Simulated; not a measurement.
# The network of 50B₂O₃–25SiO₂–12CaO–12Na₂O (mol %) glass

A 50B₂O₃–25SiO₂–12CaO–12Na₂O (mol %) glass at 2.28 g/cm³. 62 atoms were melted at 3000 K with Guillot and Sator's pair potential (2007) with the boron terms of Wang and co-workers (2018) and cooled to 300 K at 20 K/ps; the structure is a snapshot at 300 K.

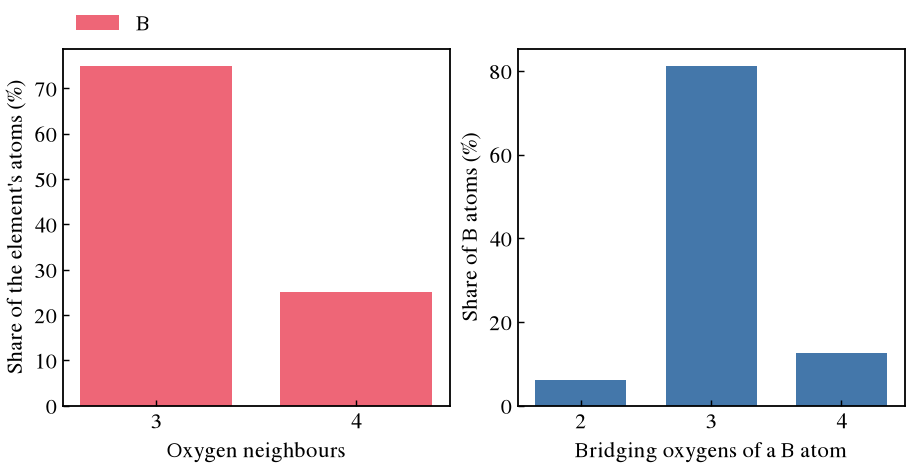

Of the 16 B atoms 12 have three oxygen neighbours and 4 have four. Bonds to Ca and Na aren't counted here. An oxygen bridges where it is bound to two or more Si or B atoms: 32 of the 36 oxygens do, 4 hang on one such atom. On average a B atom has 3.06 bridging oxygens. Neighbouring units (each a Si or B atom with its oxygens) share one corner each, never an edge.

Values given without a source come from calculations.

The run (SCF, PBEsol, Na2CaSi2B8O18, 62 atoms, k-mesh 1×1×1, cutoff 420 eV) took 4.7 s on 4 threads of Arm Neoverse V1, shared host.
